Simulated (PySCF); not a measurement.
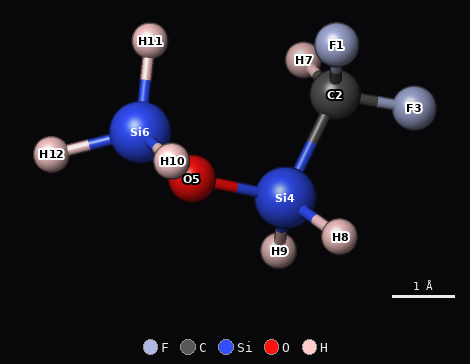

Fig. 1: The input geometry of run 1 (ball-and-stick view, seen at a tilt; atoms are numbered from 1 in the order of the input). Bond lengths as drawn: C–F 1.36 Å, C–H 1.11 Å, C–Si 1.92 Å, H–Si 1.49 Å and O–Si 1.65 to 1.66 Å.

## CH$_{6}$F$_{2}$OSi$_{2}$: one change and its effect

System: CH$_{6}$F$_{2}$OSi$_{2}$, SMILES FC(F)[SiH2]O[SiH3].
Method of run 1: TDDFT HF/def2-SVPD, vertical, gas phase, core orbitals frozen in the response (PySCF 2.14.0).

The geometry comes from this level: PBE0-D3(BJ)/def2-SVP. Text and figures count atoms from 1; the logs count them from 0 in places.

**Input, run 1**
```
{"job": {"kind": "uv", "xc": "HF", "basis": "def2-SVPD", "ip": true}, "charge": 0, "multiplicity": 1}
F     -1.146881    -1.427831     0.959982
C     -1.752071    -0.639839     0.026278
F     -3.006208    -0.345756     0.463778
Si    -0.753669     0.986363    -0.149340
O      0.794385     0.591668    -0.568574
Si     2.169824    -0.192616    -0.055317
H     -1.847289    -1.236962    -0.900365
H     -0.809834     1.679861     1.168856
H     -1.356820     1.819726    -1.223334
H      2.576539     0.320729     1.286809
H      1.925456    -1.661716     0.030432
H      3.245973     0.078649    -1.048097
```

The first line tells a small driver script what to run in PySCF; the rest is the geometry in Å.

Command:
```bash
OMP_NUM_THREADS=1 python <driver script> task.json out
```

Hardware: 1 CPU thread, shared host.

**Output (run 1)**
```
final grid: 101712 points
cycle   1  E = -892.4603124390  dE =  3.705e-01  |g| = 8.435e-01  |ddm| = 3.696e+00
cycle   2  E = -892.5785478050  dE = -1.182e-01  |g| = 5.166e-01  |ddm| = 1.443e+00
cycle   3  E = -892.6271386926  dE = -4.859e-02  |g| = 7.195e-02  |ddm| = 5.266e-01
cycle   4  E = -892.6288624724  dE = -1.724e-03  |g| = 2.065e-02  |ddm| = 2.414e-01
cycle   5  E = -892.6290001422  dE = -1.377e-04  |g| = 5.494e-03  |ddm| = 5.782e-02
cycle   6  E = -892.6290101337  dE = -9.992e-06  |g| = 1.942e-03  |ddm| = 1.462e-02
cycle   7  E = -892.6290117062  dE = -1.573e-06  |g| = 5.186e-04  |ddm| = 4.575e-03
cycle   8  E = -892.6290118408  dE = -1.346e-07  |g| = 1.154e-04  |ddm| = 1.195e-03
cycle   9  E = -892.6290118501  dE = -9.287e-09  |g| = 2.488e-05  |ddm| = 4.276e-04
cycle  10  E = -892.6290118506  dE = -4.629e-10  |g| = 6.595e-06  |ddm| = 9.919e-05
converged SCF energy = -892.6290118506

Static polarisability (au): isotropic 62.894, principal 59.035 61.543 68.105

Singlet excitations
state   eV       nm        f      main configurations
  1   8.7380    141.9   0.01034   H->L+1 0.31, H->L 0.21, H->L+2 0.14
  2   8.9750    138.1   0.00660   H-1->L+1 0.42, H-1->L 0.24
  3   9.2319    134.3   0.01125   H-2->L+1 0.30, H->L+2 0.12, H-2->L 0.10
  4   9.5505    129.8   0.01881   H-3->L+1 0.18, H-3->L 0.10, H-1->L+7 0.09
  5   9.6471    128.5   0.02013   H->L+3 0.12, H-3->L+1 0.08
  6   9.8763    125.5   0.01706   H->L 0.18, H->L+4 0.14, H-1->L+5 0.10
  7  10.0060    123.9   0.03100   H-2->L+4 0.12, H->L+6 0.09
  8  10.1112    122.6   0.24122   H-1->L 0.35, H-1->L+1 0.23
  9  10.1474    122.2   0.23630   H-2->L 0.29, H->L+1 0.11
 10  10.3746    119.5   0.15932   H-1->L+2 0.15, H-3->L 0.12, H-1->L+5 0.09

Triplet excitations (Tamm-Dancoff, eV): 8.0139 8.1926 8.3412 8.5963
Vertical ionisation energy (delta-SCF) = 10.9741 eV
```

For run 2 the input was changed thus:
```diff
-"xc": "HF"
+"xc": "PBE"
```

What does this change do to the results?

The total energies belong to different methods, so their difference says nothing on which is more stable or more accurate. The HOMO goes from −12.23 to −6.98 eV. The LUMO goes from 2.28 to −1.30 eV. The dipole moment goes from 1.77 to 1.40 D. The lowest excitation goes from 8.74 to 5.77 eV. The strongest computed line goes from 10.11 to 7.56 eV (the strongest in each run, whichever transition that is). The method changes from HF to PBE. Exact exchange removes part of the self-interaction error of semilocal functionals, which pushes filled and empty levels apart. The SCF takes 15 iterations against 10.

**Output (run 2)**
```
coarse grid: 11312 points
cycle   1  E = -894.3229768963  dE =  4.794e-01  |g| = 9.371e-01  |ddm| = 4.160e+00
cycle   2  E = -893.4733061525  dE =  8.497e-01  |g| = 2.248e+00  |ddm| = 2.953e+00
cycle   3  E = -894.4708621064  dE = -9.976e-01  |g| = 2.221e-01  |ddm| = 2.372e+00
cycle   4  E = -894.4781351720  dE = -7.273e-03  |g| = 1.573e-01  |ddm| = 4.532e-01
cycle   5  E = -894.4822362277  dE = -4.101e-03  |g| = 2.653e-02  |ddm| = 1.131e-01
cycle   6  E = -894.4824021230  dE = -1.659e-04  |g| = 7.921e-03  |ddm| = 3.915e-02
cycle   7  E = -894.4824154783  dE = -1.336e-05  |g| = 2.287e-03  |ddm| = 9.970e-03
cycle   8  E = -894.4824164106  dE = -9.324e-07  |g| = 9.318e-04  |ddm| = 2.701e-03
final grid: 101712 points
cycle   9  E = -894.6401876753  dE = -4.281e-06  |g| = 1.492e-02  |ddm| = 6.289e-02
cycle  10  E = -894.6400378466  dE =  1.498e-04  |g| = 3.206e-02  |ddm| = 4.004e-02
cycle  11  E = -894.6402279909  dE = -1.901e-04  |g| = 2.271e-03  |ddm| = 2.965e-02
cycle  12  E = -894.6402290556  dE = -1.065e-06  |g| = 5.212e-04  |ddm| = 2.753e-03
cycle  13  E = -894.6402290975  dE = -4.185e-08  |g| = 1.540e-04  |ddm| = 5.186e-04
cycle  14  E = -894.6402291023  dE = -4.865e-09  |g| = 1.911e-05  |ddm| = 1.810e-04
cycle  15  E = -894.6402291024  dE = -9.527e-11  |g| = 4.235e-06  |ddm| = 3.352e-05
converged SCF energy = -894.6402291024

Static polarisability (au): isotropic 73.508, principal 66.778 71.488 82.258

Singlet excitations
state   eV       nm        f      main configurations
  1   5.7712    214.8   0.00014   H->L 0.99
  2   6.4197    193.1   0.00013   H-1->L 0.99
  3   6.7455    183.8   0.00667   H->L+1 0.86, H-2->L 0.12
  4   6.8177    181.9   0.00078   H-2->L 0.83, H->L+1 0.11
  5   7.0428    176.0   0.02370   H->L+2 0.92
  6   7.2690    170.6   0.00373   H->L+3 0.87
  7   7.3603    168.4   0.01256   H-1->L+1 0.75, H->L+4 0.14
  8   7.3853    167.9   0.01109   H->L+4 0.79
  9   7.4461    166.5   0.00328   H-3->L 0.87, H-1->L+1 0.09
 10   7.5553    164.1   0.03686   H->L+5 0.82, H->L+6 0.11

Triplet excitations (Tamm-Dancoff, eV): 5.5499 6.1618 6.4903 6.5754
Vertical ionisation energy (delta-SCF) = 9.7991 eV
Vertical electron affinity (delta-SCF) = -0.7830 eV
```

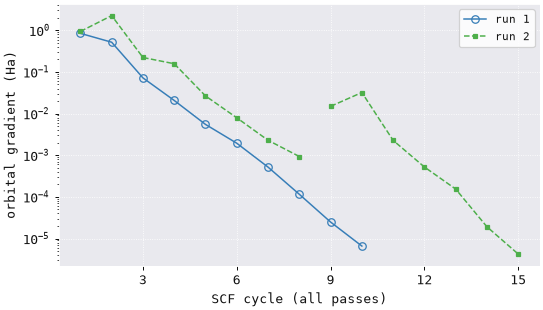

Fig. 2: Convergence of the two runs: orbital gradient against the SCF cycle. A break in a curve parts two SCF passes (coarse and final grid). Run 1 takes 10 cycles in all, and run 2 takes 15.

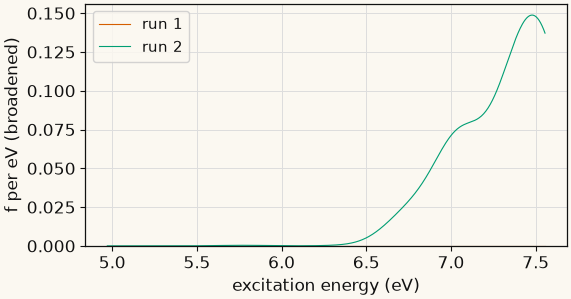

Fig. 3: Absorption of the two runs from their computed states, each broadened by a Gaussian of 0.35 eV full width; the range ends where the shorter list of states ends.

**The two runs side by side**

| quantity | run 1 | run 2 |
| --- | --- | --- |
| outcome | converged | converged |
| total energy (hartree) | −892.629012 | −894.640229 |
| HOMO (eV) | −12.23 | −6.98 |
| LUMO (eV) | 2.28 | −1.30 |
| dipole moment (D) | 1.77 | 1.40 |
| lowest excitation (eV) | 8.74 | 5.77 |
| SCF iterations | 10 | 15 |
| strongest computed line (eV) | 10.11 | 7.56 |
| basis functions | 185 | 185 |
| wall time (shared host) | 53 s | 3.7 min |

Hardware used for the timed runs behind this: one thread of Arm Neoverse V1. The machines were shared with other jobs.
